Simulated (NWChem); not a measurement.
**C4H8O (3-buten-1-ol): levels of theory compared**

Aim: a comparison of 4 runs (HF/6-31+G*, HF/def2-SVP, PBE0/def2-SVP, MP2/pcseg-1) of C4H8O (3-buten-1-ol). 

The results are computed with NWChem 7.3.0.

**1. The structure to begin with**

C4H8O has 13 atoms, charge 0, and is taken as a singlet. SMILES: `C=CCCO`. Geometry: relaxed at PBE0-D4/def2-TZVP.

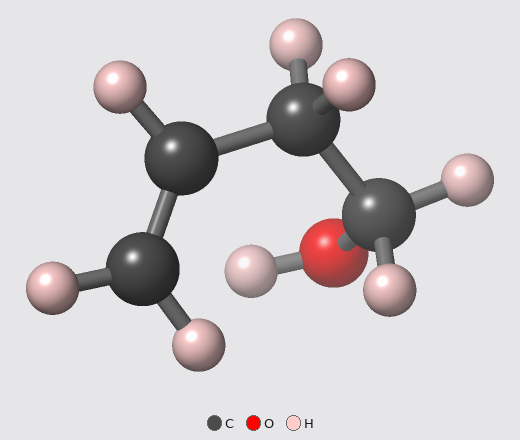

The structure, seen from a chosen angle (carbon dark grey, oxygen red, hydrogen pink).

**2. Energy and forces at HF/6-31+G(d) (spherical functions) (run 1)**

run.py reads:

```python
from ase import Atoms
from ase.calculators.nwchem import NWChem

molecule = Atoms(['C', 'C', 'C', 'C', 'O', 'H', 'H', 'H', 'H', 'H', 'H', 'H', 'H'], positions=[
    [-1.477400, 0.425300, 0.789900],
    [-0.256200, 0.084700, 1.183700],
    [0.827400, -0.495600, 0.327800],
    [0.587300, -0.392100, -1.165200],
    [0.577300, 0.941700, -1.623300],
    [-2.197200, 0.831500, 1.490300],
    [-1.817800, 0.300300, -0.233600],
    [0.004600, 0.230000, 2.230000],
    [1.773900, 0.002000, 0.568100],
    [0.967300, -1.549700, 0.601800],
    [-0.344100, -0.910600, -1.436000],
    [1.397300, -0.890500, -1.701900],
    [-0.020200, 1.440000, -1.057300],
])

calc = NWChem(
    label='job',
    theory='scf',
    memory='2200 mb',
    basis='6-31+G*',
    basispar='spherical bse',
    scf={'nopen': '0', 'rhf': None, 'thresh': '1e-08', 'maxiter': '80'},
)
molecule.calc = calc

forces = molecule.get_forces()
print(f"energy = {molecule.get_potential_energy():.6f} eV")
print("forces (eV/A):")
for s, f in zip(molecule.symbols, forces):
    print(f"{s:2s} {f[0]:10.5f} {f[1]:10.5f} {f[2]:10.5f}")
print("dipole (e A):", molecule.get_dipole_moment().round(4))
```

Started as:

```bash
$ export ASE_NWCHEM_COMMAND="nwchem PREFIX.nwi > PREFIX.nwo"
$ python run.py
```

Log:

```text
energy = -6284.667904 eV
forces (eV/A):
C    -0.14943    0.00920    0.02962
C    -0.38839    0.24734    0.47781
C     0.61768   -0.25495    0.15591
C     0.06772   -0.31979   -0.61537
O    -0.59305    0.00648    0.69091
H     0.20034   -0.12326   -0.21458
H     0.04659    0.05831    0.38201
H    -0.09811   -0.04911   -0.33440
H    -0.25912   -0.12058   -0.07163
H    -0.05908    0.27531   -0.10449
H     0.35959    0.27506    0.03312
H    -0.27264    0.20214    0.16866
H     0.52800   -0.20615   -0.59763
dipole (e A): [-0.128  -0.2063  0.3698]
```

The calculator wrote job.nwi:

```
title "job"

permanent_dir job

scratch_dir job

start job

geometry units angstrom nocenter noautosym noautoz
  C  -1.4774000000000000e+00 4.2530000000000001e-01 7.8990000000000005e-01
  C  -2.5619999999999998e-01 8.4699999999999998e-02 1.1837000000000000e+00
  C  8.2740000000000002e-01 -4.9559999999999998e-01 3.2779999999999998e-01
  C  5.8730000000000004e-01 -3.9210000000000000e-01 -1.1652000000000000e+00
  O  5.7730000000000004e-01 9.4169999999999998e-01 -1.6233000000000000e+00
  H  -2.1972000000000000e+00 8.3150000000000002e-01 1.4903000000000000e+00
  H  -1.8178000000000001e+00 3.0030000000000001e-01 -2.3360000000000000e-01
  H  4.5999999999999999e-03 2.3000000000000001e-01 2.2300000000000000e+00
  H  1.7739000000000000e+00 2.0000000000000000e-03 5.6810000000000005e-01
  H  9.6730000000000005e-01 -1.5497000000000001e+00 6.0180000000000000e-01
  H  -3.4410000000000002e-01 -9.1059999999999997e-01 -1.4359999999999999e+00
  H  1.3973000000000000e+00 -8.9049999999999996e-01 -1.7019000000000000e+00
  H  -2.0199999999999999e-02 1.4399999999999999e+00 -1.0572999999999999e+00
end

memory 2200 mb

basis spherical bse noprint
   * library 6-31+G*
end

scf
  nopen 0
  rhf
  thresh 1e-08
  maxiter 80
end

task scf gradient
```

job.nwo:

```text
Northwest Computational Chemistry Package (NWChem) 7.3.0
             --------------------------------------------------------

           Job information
           ---------------

    nwchem branch   = 7.3.0
    use scalapack   = T
    input           = job.nwi
    prefix          = job.
    data base       = job/job.db
    status          = startup
    nproc           =        1

           Memory information
           ------------------

[... 5 lines left out ...]
    hardfail = no
[... 131 lines left out ...]
 Total energy =    -232.538157
[... 8 lines left out ...]
         Quadratically convergent ROHF
[... 15 lines left out ...]
       Final RHF  results
[... 4 lines left out ...]
      Two-electron energy =    256.084513341349
[... 39 lines left out ...]
                       ROHF Final Molecular Orbital Analysis
[... 393 lines left out ...]
                 ----------------------------------------
                 |  Time  |  1-e(secs)   |  2-e(secs)   |
                 ----------------------------------------
                 |  CPU   |       0.04   |       8.13   |
                 ----------------------------------------
                 |  WALL  |       0.04   |       8.13   |
                 ----------------------------------------

 Task  times  cpu:       63.4s     wall:       63.4s
 Total times  cpu:       63.5s     wall:       63.5s
```

Wall time 65 s (1 thread of Intel Xeon Platinum 8259CL at 2.50GHz (Skylake/Cascade Lake), shared host); peak memory 0.1 GiB.

**3. Energy and forces at HF/def2-SVP (run 2)**

c4h8o.nw reads:

```
start c4h8o
title "C4H8O hf"
memory stack 880 mb heap 220 mb global 1100 mb
charge 0

geometry units angstrom noautosym nocenter noautoz
  C    -1.477400    0.425300    0.789900
  C    -0.256200    0.084700    1.183700
  C     0.827400   -0.495600    0.327800
  C     0.587300   -0.392100   -1.165200
  O     0.577300    0.941700   -1.623300
  H    -2.197200    0.831500    1.490300
  H    -1.817800    0.300300   -0.233600
  H     0.004600    0.230000    2.230000
  H     1.773900    0.002000    0.568100
  H     0.967300   -1.549700    0.601800
  H    -0.344100   -0.910600   -1.436000
  H     1.397300   -0.890500   -1.701900
  H    -0.020200    1.440000   -1.057300
end

basis spherical bse
  * library def2-SVP
end

scf
  thresh 1e-08
  maxiter 80
  noprint "final vectors analysis"
end

task scf gradient
```

Started as:

```bash
$ nwchem c4h8o.nw > c4h8o.out
```

Log:

```text
Northwest Computational Chemistry Package (NWChem) 7.3.0
             --------------------------------------------------------

           Job information
           ---------------

    nwchem branch   = 7.3.0
    use scalapack   = T
    input           = c4h8o.nw
    prefix          = c4h8o.
    data base       = ./c4h8o.db
    status          = startup
    nproc           =        1

           Memory information
           ------------------

[... 5 lines left out ...]
    hardfail = no
[... 38 lines left out ...]
            Nuclear Dipole moment (a.u.)
[... 112 lines left out ...]
 2-e energy   =     250.190558
[... 10 lines left out ...]
 Final Fock-matrix accuracy:          1.000E-10
[... 15 lines left out ...]
      One-electron energy =   -664.388458565046
[... 5 lines left out ...]
             Final eigenvalues
[... 83 lines left out ...]
                 ----------------------------------------
                 |  Time  |  1-e(secs)   |  2-e(secs)   |
                 ----------------------------------------
                 |  CPU   |       0.02   |       8.40   |
                 ----------------------------------------
                 |  WALL  |       0.02   |       8.40   |
                 ----------------------------------------

 Task  times  cpu:       47.3s     wall:       47.3s
 Total times  cpu:       47.4s     wall:       47.4s
```

Wall time 49 s (1 thread of Intel Xeon Platinum 8259CL at 2.50GHz (Skylake/Cascade Lake), shared host); peak memory 0.1 GiB.

**4. Energy and forces at PBE0/def2-SVP (run 3)**

Changes to c4h8o.nw since step 3:

```diff
@@ -1,7 +1,6 @@
 start c4h8o
-title "C4H8O hf"
-memory stack 880 mb heap 220 mb global 1100 mb
+memory 2200 mb
 charge 0
 
-geometry units angstrom noautosym nocenter noautoz
+geometry noautosym nocenter noautoz
   C    -1.477400    0.425300    0.789900
@@ -25,5 +24,8 @@
 
-scf
-  thresh 1e-08
-  maxiter 80
+dft
+  xc pbe0
+  grid fine
+  convergence energy 1e-08
+  maxiter 100
+  mulliken
   noprint "final vectors analysis"
@@ -31,2 +33,2 @@
 
-task scf gradient
+task dft gradient
```

Started as:

```bash
$ nwchem c4h8o.nw > c4h8o.out
```

Log:

```text
Northwest Computational Chemistry Package (NWChem) 7.3.0
             --------------------------------------------------------

           Job information
           ---------------

    nwchem branch   = 7.3.0
    use scalapack   = T
    input           = c4h8o.nw
    prefix          = c4h8o.
    data base       = ./c4h8o.db
    status          = startup
    nproc           =        1

           Memory information
           ------------------

[... 5 lines left out ...]
    hardfail = no
[... 35 lines left out ...]
            Nuclear Dipole moment (a.u.)
[... 108 lines left out ...]
          Convergence on gradient requested:  5.00D-04
[... 53 lines left out ...]
 Total energy =    -232.378275
[... 43 lines left out ...]
      One electron energy =     -664.968778183905
[... 68 lines left out ...]
          Convergence on density requested:  1.00D-05
[... 27 lines left out ...]
          total energy or number of iterations.
[... 34 lines left out ...]
                 ----------------------------------------
                 |  Time  |  1-e(secs)   |  2-e(secs)   |
                 ----------------------------------------
                 |  CPU   |       0.02   |       4.97   |
                 ----------------------------------------
                 |  WALL  |       0.02   |       4.97   |
                 ----------------------------------------

 Task  times  cpu:       73.5s     wall:       73.5s
 Total times  cpu:       73.6s     wall:       73.6s
```

Wall time 74 s (1 thread of Intel Xeon Platinum 8259CL at 2.50GHz (Skylake/Cascade Lake), shared host); peak memory 0.12 GiB.

**5. Energy and forces at MP2/pcseg-1 (run 4)**

Changes to run.py since step 2:

```diff
@@ -20,8 +20,9 @@
 calc = NWChem(
-    label='job',
-    theory='scf',
+    label='a',
+    theory='mp2',
     memory='2200 mb',
-    basis='6-31+G*',
+    basis='pcseg-1',
     basispar='spherical bse',
     scf={'nopen': '0', 'rhf': None, 'thresh': '1e-08', 'maxiter': '80'},
+    mp2={'freeze': 'core 5', 'tight': None},
 )
@@ -30,3 +31,4 @@
 forces = molecule.get_forces()
-print(f"energy = {molecule.get_potential_energy():.6f} eV")
+e = molecule.get_potential_energy()
+print(f"E = {e:.6f} eV")
 print("forces (eV/A):")
@@ -34,2 +36 @@
     print(f"{s:2s} {f[0]:10.5f} {f[1]:10.5f} {f[2]:10.5f}")
-print("dipole (e A):", molecule.get_dipole_moment().round(4))
```

Started as:

```bash
$ export ASE_NWCHEM_COMMAND="nwchem PREFIX.nwi > PREFIX.nwo"
$ python run.py
```

Log:

```text
E = -6303.214149 eV
forces (eV/A):
C    -0.68448    0.13977   -0.24395
C     0.60796   -0.06371    0.30354
C     0.13750   -0.15380    0.00658
C    -0.02946   -0.36062    0.04088
O     0.22924    0.25397   -0.31671
H    -0.06145    0.03312    0.07626
H    -0.02952    0.00725   -0.07184
H    -0.00231    0.01013    0.10130
H     0.02005    0.04273   -0.03877
H    -0.00663   -0.04685    0.00118
H    -0.00915   -0.01995    0.00679
H     0.01563    0.02021   -0.02227
H    -0.18728    0.13781    0.15704
```

The calculator wrote a.nwi:

```
title "a"

permanent_dir a

scratch_dir a

start a

geometry units angstrom nocenter noautosym noautoz
  C  -1.4774000000000000e+00 4.2530000000000001e-01 7.8990000000000005e-01
  C  -2.5619999999999998e-01 8.4699999999999998e-02 1.1837000000000000e+00
  C  8.2740000000000002e-01 -4.9559999999999998e-01 3.2779999999999998e-01
  C  5.8730000000000004e-01 -3.9210000000000000e-01 -1.1652000000000000e+00
  O  5.7730000000000004e-01 9.4169999999999998e-01 -1.6233000000000000e+00
  H  -2.1972000000000000e+00 8.3150000000000002e-01 1.4903000000000000e+00
  H  -1.8178000000000001e+00 3.0030000000000001e-01 -2.3360000000000000e-01
  H  4.5999999999999999e-03 2.3000000000000001e-01 2.2300000000000000e+00
  H  1.7739000000000000e+00 2.0000000000000000e-03 5.6810000000000005e-01
  H  9.6730000000000005e-01 -1.5497000000000001e+00 6.0180000000000000e-01
  H  -3.4410000000000002e-01 -9.1059999999999997e-01 -1.4359999999999999e+00
  H  1.3973000000000000e+00 -8.9049999999999996e-01 -1.7019000000000000e+00
  H  -2.0199999999999999e-02 1.4399999999999999e+00 -1.0572999999999999e+00
end

memory 2200 mb

basis spherical bse noprint
   * library pcseg-1
end

scf
  nopen 0
  rhf
  thresh 1e-08
  maxiter 80
end
mp2
  freeze core 5
  tight
end

task mp2 gradient
```

a.nwo:

```text
Northwest Computational Chemistry Package (NWChem) 7.3.0
             --------------------------------------------------------

           Job information
           ---------------

    nwchem branch   = 7.3.0
    use scalapack   = T
    input           = a.nwi
    prefix          = a.
    data base       = a/a.db
    status          = startup
    nproc           =        1

           Memory information
           ------------------

[... 5 lines left out ...]
    hardfail = no
[... 131 lines left out ...]
 Total energy =    -232.529018
[... 10 lines left out ...]
 Convergence threshold     :          1.000E-08
[... 17 lines left out ...]
      One-electron energy =   -664.462037856323
[... 40 lines left out ...]
                       ROHF Final Molecular Orbital Analysis
[... 469 lines left out ...]
  MP2 natural orbitals output to a/a.mp2nos
[... 11 lines left out ...]
                 ----------------------------------------
                 |  Time  |  1-e(secs)   |  2-e(secs)   |
                 ----------------------------------------
                 |  CPU   |       0.02   |       5.28   |
                 ----------------------------------------
                 |  WALL  |       0.02   |       5.28   |
                 ----------------------------------------
 -----------------------
 Task  times  cpu:       89.5s     wall:       89.5s
 Total times  cpu:       89.5s     wall:       89.5s
```

Wall time 91 s (1 thread of Intel Xeon Platinum 8259CL at 2.50GHz (Skylake/Cascade Lake), shared host); peak memory 0.51 GiB.

**6. Overview of the runs**

```
run                             level  SCF iteration cap  module  integration grid  energy (Eh)  dipole moment (D)  largest force (eV/Å)  wall time
  1  HF/6-31+G* (spherical functions)                 80     scf                 –  -230.957287               2.12                 0.911       65 s
  2                       HF/def2-SVP                 80     scf                 –  -230.786804               1.97                 1.178       49 s
  3                     PBE0/def2-SVP                100     dft              fine  -231.984292               1.74                 0.635       74 s
  4                       MP2/pcseg-1                 80     mp2                 –  -231.638849               1.85                 0.740       91 s
```

**7. Results**

| quantity | value |
| --- | --- |
| run 4: total energy | -231.63885 Eh |
| run 4: dipole moment (of the density that the program reports) | 1.85 D |
| run 4: HOMO energy (Hartree–Fock orbitals) | -10.23 eV |
| run 4: LUMO energy (Hartree–Fock orbitals) | 3.98 eV |
| run 4: HOMO–LUMO gap (Hartree–Fock orbitals) | 14.21 eV |
| run 4: correlation energy (5 core orbitals frozen) | -743.0 mEh |
| run 4: largest force on an atom | 0.740 eV/Å |

The dipole moment runs from 1.74 D (PBE0/def2-SVP) to 2.12 D (HF/6-31+G*). Basis or surroundings differ between these two runs. All runs together took 4.7 min, the longest 91 s.
